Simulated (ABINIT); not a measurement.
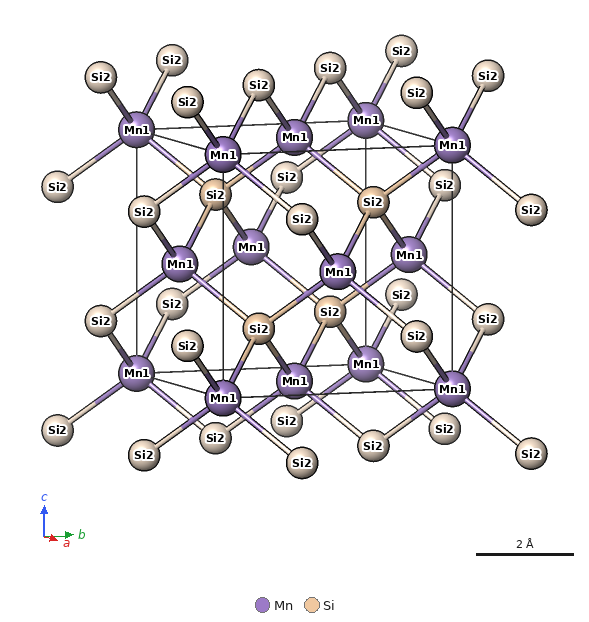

Fig. 1: The structure (ball-and-stick view of the cell 4 times as large as that of the calculation, set on its symmetry axes, seen slightly off an axis; neighbours outside the cell are drawn fainter; atoms are numbered from 1 in the order of the input). An atom can appear more than once, as a periodic image.

## Hubbard response calculation, with input and output: MnSi (part 1 of 2)

The run: hubbard response calculation of MnSi (F-43m, 2 atoms in the cell). Method and program: Kohn-Sham DFT of a periodic cell, LDA, DFT+U, JTH PAW LDA v2.0, spin-polarised (ABINIT 10.8.3).

The structure was made by swapping elements on the sites of another compound; it need not be a known phase.

**The input**
```
# Datasets
ndtset 2

# Pseudopotentials
pp_dirpath "./"
pseudos "Mn.LDA_PW-JTH.xml, Si.LDA_PW-JTH.xml"

# Structure
acell 3*1.0 Angstrom
rprim
     0.0000000000     2.5272246000     2.5272246000
     2.5272246000     0.0000000000     2.5272246000
     2.5272246000     2.5272246000     0.0000000000
ntypat 2
znucl 25 14
natom 2
typat 1 2
xred
            0.0            0.0            0.0
            1/4            1/4            1/4

# Plane-wave basis
ecut 707.496042 eV
pawecutdg 65.0

# k points
kptopt 2
ngkpt 4 4 4
nshiftk 1
shiftk 0.0 0.0 0.0

# Exchange and correlation
ixc 7

# Bands and occupations
nband 15
occopt 3
tsmear 0.00183747

# Spin
nsppol 2
spinat
     0.0000000000     0.0000000000     4.0000000000
     0.0000000000     0.0000000000     0.0000000000
nsym 1

# DFT+U
usepawu 1
lpawu 2 -1
upawu 0.0 0.0 eV
jpawu 0.0 0.0 eV
dmatpuopt 1

# SCF cycle
nstep 120
tolvrs 1.0e-9

# Output
prteig 0
prtebands 0
prtden 0
prtwf 0

# Linear response
irdwfk 1
macro_uj 1
pawujat 1
pawujv1 -0.1 eV
pawujv2 0.1 eV
```

**File gs.abi**
```
# Pseudopotentials
pp_dirpath "./"
pseudos "Mn.LDA_PW-JTH.xml, Si.LDA_PW-JTH.xml"

# Structure
acell 3*1.0 Angstrom
rprim
     0.0000000000     2.5272246000     2.5272246000
     2.5272246000     0.0000000000     2.5272246000
     2.5272246000     2.5272246000     0.0000000000
ntypat 2
znucl 25 14
natom 2
typat 1 2
xred
            0.0            0.0            0.0
            1/4            1/4            1/4

# Plane-wave basis
ecut 707.496042 eV
pawecutdg 65.0

# k points
kptopt 2
ngkpt 4 4 4
nshiftk 1
shiftk 0.0 0.0 0.0

# Exchange and correlation
ixc 7

# Bands and occupations
nband 15
occopt 3
tsmear 0.00183747

# Spin
nsppol 2
spinat
     0.0000000000     0.0000000000     4.0000000000
     0.0000000000     0.0000000000     0.0000000000
nsym 1

# DFT+U
usepawu 1
lpawu 2 -1
upawu 0.0 0.0 eV
jpawu 0.0 0.0 eV
dmatpuopt 1

# SCF cycle
nstep 120
tolvrs 1.0e-9

# Output
prteig 0
prtebands 0
prtden 0
```

Machine: 1 thread of Arm Neoverse V2, 24 GiB of memory available, shared host.

Launched with:
```bash
abinit gs.abi > log 2>&1
ln -s gso_WFK runi_DS1_WFK
ln -s gso_WFK runi_DS2_WFK
abinit run.abi > log 2>&1
lruj runo_DS1_LRUJ.nc runo_DS2_LRUJ.nc > lruj.log 2>&1
```

**The program's output**
```
.Version 10.8.3 of ABINIT
 DATASET    1 : space group P1 (#  1); Bravais aP (primitive triclinic)
================================================================================
 Values of the parameters that define the memory need for DATASET  1.
     intxc =       0    ionmov =       0      iscf =      17    lmnmax =      18
     lnmax =       6     mgfft =      32  mpssoang =       3    mqgrid =    3001
     natom =       2  nloc_mem =       2    nspden =       2   nspinor =       1
    nsppol =       2      nsym =       1    n1xccc =       1    ntypat =       2
    occopt =       3   xclevel =       1
       mpw =        1384          nfft =       32768          nkpt =          36
 PAW method is used; the additional fine FFT grid is defined by:
   mgfftf=        50    nfftf =    125000
================================================================================
================================================================================

 DATASET    2 : space group P1 (#  1); Bravais aP (primitive triclinic)
================================================================================
 Values of the parameters that define the memory need for DATASET  2.
     intxc =       0    ionmov =       0      iscf =      17    lmnmax =      18
     lnmax =       6     mgfft =      32  mpssoang =       3    mqgrid =    3001
     natom =       2  nloc_mem =       2    nspden =       2   nspinor =       1
    nsppol =       2      nsym =       1    n1xccc =       1    ntypat =       2
    occopt =       3   xclevel =       1
       mpw =        1384          nfft =       32768          nkpt =          36
 PAW method is used; the additional fine FFT grid is defined by:
   mgfftf=        50    nfftf =    125000
================================================================================
================================================================================

--------------------------------------------------------------------------------
------------- Echo of variables that govern the present computation ------------
--------------------------------------------------------------------------------
 -outvars: echo values of preprocessed input variables --------
            acell      1.8897261259E+00  1.8897261259E+00  1.8897261259E+00 Bohr
              amu      5.49380500E+01  2.80855000E+01
         atvshift1      -0.00367   -0.00367   -0.00367   -0.00367   -0.00367
                        -0.00367   -0.00367   -0.00367   -0.00367   -0.00367
                         0.00000    0.00000    0.00000    0.00000    0.00000
                         0.00000    0.00000    0.00000    0.00000    0.00000
         atvshift2       0.00367    0.00367    0.00367    0.00367    0.00367
                         0.00367    0.00367    0.00367    0.00367    0.00367
                         0.00000    0.00000    0.00000    0.00000    0.00000
                         0.00000    0.00000    0.00000    0.00000    0.00000
           diemix      4.50000000E-01
        dmatpuopt           1
             ecut      2.60000000E+01 Hartree
           irdwfk           1
              ixc           7
           jdtset        1    2
           kptopt           2
         kptrlatt        4    0    0      0    4    0      0    0    4
          kptrlen      2.70157916E+01
            lpawu           2      -1
         macro_uj        1
            natom           2
            nband          15
        natvshift        5
           ndtset           2
            ngfft          32      32      32
          ngfftdg          50      50      50
             nkpt          36
           nspden           2
           nsppol           2
            nstep         120
             nsym           1
           ntypat           2
           occopt           3
        pawecutdg      6.50000000E+01 Hartree
           pawujv1    -3.6749322176E-03 Hartree
           pawujv2     3.6749322176E-03 Hartree
           prtden           0
        prtebands           0
           prteig           0
            prtwf           0
            rprim      0.0000000000E+00  2.5272246000E+00  2.5272246000E+00
                       2.5272246000E+00  0.0000000000E+00  2.5272246000E+00
                       2.5272246000E+00  2.5272246000E+00  0.0000000000E+00
          spgroup           1
           spinat      0.0000000000E+00  0.0000000000E+00  4.0000000000E+00
                       0.0000000000E+00  0.0000000000E+00  0.0000000000E+00
           tolvrs      1.00000000E-09
           tsmear      1.83747000E-03 Hartree
            typat      1  2
          usepawu           1
           useylm           1
           xangst      0.0000000000E+00  0.0000000000E+00  0.0000000000E+00
                       1.2636123000E+00  1.2636123000E+00  1.2636123000E+00
            xcart      0.0000000000E+00  0.0000000000E+00  0.0000000000E+00
                       2.3878811763E+00  2.3878811763E+00  2.3878811763E+00
             xred      0.0000000000E+00  0.0000000000E+00  0.0000000000E+00
                       2.5000000000E-01  2.5000000000E-01  2.5000000000E-01
            znucl       25.00000   14.00000

================================================================================

 chkinp: Checking input parameters for consistency, jdtset=   1.

 chkinp: Checking input parameters for consistency, jdtset=   2.

================================================================================
== DATASET  1 ==================================================================

--- !DatasetInfo
iteration_state: {dtset: 1, }
dimensions: {natom: 2, nkpt: 36, mband: 15, nsppol: 2, nspinor: 1, nspden: 2, mpw: 1384, }
cutoff_energies: {ecut:  26.0, pawecutdg:  65.0, }
electrons: {nelect:   1.90000000E+01, charge:   0.00000000E+00, occopt:   3.00000000E+00, tsmear:   1.83747000E-03, }
meta: {optdriver: 0, ionmov: 0, optcell: 0, iscf: 17, paral_kgb: 0, }
...

 Exchange-correlation functional for the present dataset will be:
  LDA: Perdew-Wang 92 LSD fit to Ceperley-Alder data - ixc=7
  J.P.Perdew and Y.Wang, PRB 45, 13244 (1992)

 Real(R)+Recip(G) space primitive vectors, cartesian coordinates (Bohr,Bohr^-1):
 R(1)=  0.0000000  4.7757624  4.7757624  G(1)= -0.1046953  0.1046953  0.1046953
 R(2)=  4.7757624  0.0000000  4.7757624  G(2)=  0.1046953 -0.1046953  0.1046953
 R(3)=  4.7757624  4.7757624  0.0000000  G(3)=  0.1046953  0.1046953 -0.1046953
 Unit cell volume ucvol=  2.1785028E+02 bohr^3
 Angles (23,13,12)=  6.00000000E+01  6.00000000E+01  6.00000000E+01 degrees

 Coarse grid specifications (used for wave-functions):

 getcut: wavevector=  0.0000  0.0000  0.0000  ngfft=  32  32  32
         ecut(hartree)=     26.000   => boxcut(ratio)=   2.06415

 Fine grid specifications (used for densities):

 getcut: wavevector=  0.0000  0.0000  0.0000  ngfft=  50  50  50
         ecut(hartree)=     65.000   => boxcut(ratio)=   2.04063

--- Pseudopotential description ------------------------------------------------
- pspini: atom type   1  psp file is ./Mn.LDA_PW-JTH.xml
 Pseudopotential format is: paw10
 basis_size (lnmax)=  6 (lmn_size= 18), orbitals=   0   0   1   1   2   2
 Spheres core radius: rc_sph= 2.11191681
 Shapefunction is SIN type: shapef(r)=[sin(pi*r/rshp)/(pi*r/rshp)]**2
 Radius for shape functions =  1.80270168
 Compensation charge density is not taken into account in XC energy/potential

- pspini: atom type   2  psp file is ./Si.LDA_PW-JTH.xml
 Pseudopotential format is: paw10
 basis_size (lnmax)=  4 (lmn_size=  8), orbitals=   0   0   1   1
 Spheres core radius: rc_sph= 1.90944987
 Shapefunction is BESSEL type: shapef(r,l)=aa(1,l)*jl(q(1,l)*r)+aa(2,l)*jl(q(2,l)*r)
 Radius for shape functions =  1.60149249
 Compensation charge density is not taken into account in XC energy/potential

   6.30879427E+02                                ecore*ucvol(ha*bohr**3)
--------------------------------------------------------------------------------

-inwffil : will read wavefunctions from disk file runi_DS1_WFK

 ******************************************
 DFT+U Method used: FLL
 ******************************************

================================================================================

--- !BeginCycle
iteration_state: {dtset: 1, }
solver: {iscf: 17, nstep: 120, nline: 4, wfoptalg: 10, }
tolerances: {tolvrs: 1.00E-09, }
...

     iter   Etot(hartree)      deltaE(h)  residm     nres2   difmagsph maxmagsph
 ETOT  1  -108.89943536076    -1.089E+02 5.778E-07 6.698E-02 2.124E+00 2.124E+00
 ETOT  2  -108.89947218713    -3.683E-05 3.686E-06 1.326E-01 1.145E-03 2.123E+00
 ETOT  3  -108.89939017107     8.202E-05 1.475E-05 1.496E-04 7.103E-04 2.124E+00
 ETOT  4  -108.89939237727    -2.206E-06 4.042E-06 1.142E-04 1.756E-04 2.123E+00
 ETOT  5  -108.89939220895     1.683E-07 3.996E-08 2.446E-05 1.252E-04 2.123E+00
 ETOT  6  -108.89939220360     5.350E-09 4.414E-08 2.140E-06 1.278E-04 2.123E+00
 ETOT  7  -108.89939220181     1.793E-09 6.722E-10 2.945E-07 1.322E-05 2.123E+00
 ETOT  8  -108.89939220235    -5.356E-10 7.894E-10 1.204E-07 4.096E-05 2.123E+00
 ETOT  9  -108.89939220232     2.768E-11 8.415E-11 2.739E-08 5.697E-06 2.123E+00
 ETOT 10  -108.89939220232     2.458E-12 8.736E-11 4.454E-10 9.136E-06 2.123E+00

 At SCF step   10       nres2   =  4.45E-10 < tolvrs=  1.00E-09 =>converged.

 Cartesian components of stress tensor (hartree/bohr^3)
  sigma(1 1)= -3.78277114E-04  sigma(3 2)= -1.15745607E-09
  sigma(2 2)= -3.78278154E-04  sigma(3 1)=  3.50703909E-12
  sigma(3 3)= -3.78277742E-04  sigma(2 1)= -3.32896598E-10

--- !ResultsGS
iteration_state: {dtset: 1, }
comment   : Summary of ground state results
lattice_vectors:
- [  0.0000000,   4.7757624,   4.7757624, ]
- [  4.7757624,   0.0000000,   4.7757624, ]
- [  4.7757624,   4.7757624,   0.0000000, ]
lattice_lengths: [   6.75395,    6.75395,    6.75395, ]
lattice_angles: [ 60.000,  60.000,  60.000, ] # degrees, (23, 13, 12)
lattice_volume:   2.1785028E+02
convergence: {deltae:  2.458E-12, res2:  4.454E-10, residm:  8.736E-11, diffor: null, }
etotal    :  -1.08899392E+02
entropy   :   0.00000000E+00
fermie    :   2.20985799E-01
cartesian_stress_tensor: # hartree/bohr^3
- [ -3.78277114E-04,  -3.32896598E-10,   3.50703909E-12, ]
- [ -3.32896598E-10,  -3.78278154E-04,  -1.15745607E-09, ]
- [  3.50703909E-12,  -1.15745607E-09,  -3.78277742E-04, ]
pressure_GPa:   1.1129E+01
xred      :
- [  0.0000E+00,   0.0000E+00,   0.0000E+00, Mn]
- [  2.5000E-01,   2.5000E-01,   2.5000E-01, Si]
cartesian_forces: # hartree/bohr
- [ -1.88626083E-08,   6.50005017E-09,  -4.05158061E-09, ]
- [  1.88626083E-08,  -6.50005017E-09,   4.05158061E-09, ]
force_length_stats: {min:   2.03583877E-08, max:   2.03583877E-08, mean:   2.03583877E-08, }
...

 Integrated electronic and magnetization densities in atomic spheres:
 ------------------------------------------------------------------------------------------------------------
 Radius=ratsph(iatom), smearing ratsm=  0.0000. Diff(up-dn)=approximate z local magnetic moment.
    Atom    Radius    up_density   dn_density  Total(up+dn)  Diff(up-dn)
    1 Mn   2.11192     7.795862     5.672749     13.468610     2.123113
    2 Si   1.90945     0.811565     0.878107      1.689673    -0.066542
 ------------------------------------------------------------------------------------------------------------
  Sum:                 8.607427     6.550856     15.158283     2.056572
 Total magnetization (from the atomic spheres):                2.056572
 Total magnetization (exact up - dn):                          2.157172

 ---------- DFT+U DATA ---------------------------------------------------

 ====== For Atom     1, occupations for correlated orbitals. lpawu =   2

 Atom   1. Occ. for lpawu and for spin  1 =   2.94903
 Atom   1. Occ. for lpawu and for spin  2 =   1.19791
 => On atom   1,  local Mag. for lpawu is       -1.751116

 == Occupation matrix for correlated orbitals:

 Occupation matrix for spin  1
     0.56436    0.00000    0.00000   -0.00000    0.00000
     0.00000    0.56436   -0.00000   -0.00000    0.00000
     0.00000   -0.00000    0.62798   -0.00000   -0.00000
    -0.00000   -0.00000   -0.00000    0.56436    0.00000
     0.00000    0.00000   -0.00000    0.00000    0.62798

 Occupation matrix for spin  2
     0.30486    0.00000    0.00000   -0.00000    0.00000
     0.00000    0.30486   -0.00000   -0.00000    0.00000
     0.00000   -0.00000    0.14166    0.00000   -0.00000
    -0.00000   -0.00000    0.00000    0.30486    0.00000
     0.00000    0.00000   -0.00000    0.00000    0.14166

 ---------- calculate U, (J) start ----------

 All pawujat  ok and equal to   1
 macro_uj=1 and nspden=2: standard determination of Hubbard U-parameter

*********************************************************************
************************  Linear Response U  ************************

 Info printed for perturbed atom:    1

  Perturbations           Occupations
 --------------- -----------------------------
    alpha [eV]     Unscreened      Screened
 --------------- -----------------------------
   0.0000000000   4.1385731765   4.1385731765
  -0.1000000000   4.1529087193   4.1469375167

                    Scalar response functions:
                    Chi0 [eV^-1]:     -0.31857
                    Chi [eV^-1]:      -0.08364

 The scalar U from the two-point regression scheme is   8.81646 eV.
*********************************************************************
*********************************************************************
Note: For more reliable linear regressions of the response
matrices, it is advised that you have more than two points.
See the LRUJ protocol for more information.
```

Time and hardware: the ABINIT run behind this (2 atoms in its input) took 2.2 min (wall time) on one thread of Arm Neoverse V2. The machine was shared with other jobs.
